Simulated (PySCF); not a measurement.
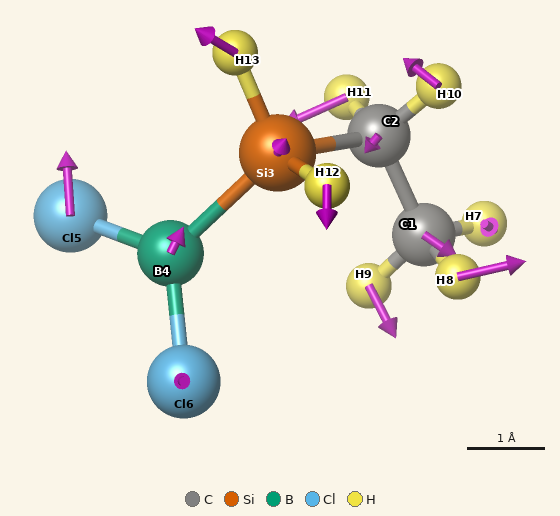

A relaxation of C$_{2}$H$_{7}$BCl$_{2}$Si. The starting structure is drawn; purple arrows show the displacements, magnified 10 times. The two geometries are superimposed by the best rigid fit.

The picture is a ball-and-stick view, seen at a tilt.

The start comes from GFN2-xTB. Its atoms were then displaced at random by about 0.01 Å.

Theory: PBE0-D3(BJ)/def2-SVP geometry optimisation, gas phase in PySCF. 

Describe the change and its energy.

The atom that moves furthest after the best rigid fit is H11 (0.094 Å). Largest moves by element: H 0.094 Å, Cl 0.088 Å, C 0.055 Å, B 0.040 Å, Si 0.033 Å. Near-neighbour distances that change, for instance: B4–Cl5 1.709 → 1.751 Å, Si3–H13 1.456 → 1.497 Å, C1–C2 1.496 → 1.526 Å, B4–Cl6 1.725 → 1.752 Å. Bond angles that change, for instance: C2–Si3–H13 106.8° → 109.7°, C2–Si3–B4 110.4° → 107.9°, H12–Si3–H13 106.3° → 108.8°. Over 4 geometry steps the energy falls by 12.3 kJ/mol.

Time and hardware: the PBE0-D3(BJ)/def2-SVP geometry optimisation behind this (13 atoms in its input) took 34 s of wall time on one thread of Arm Neoverse V2, with a peak memory of 0.51 GiB. The host was shared with other jobs, which can slow a run.
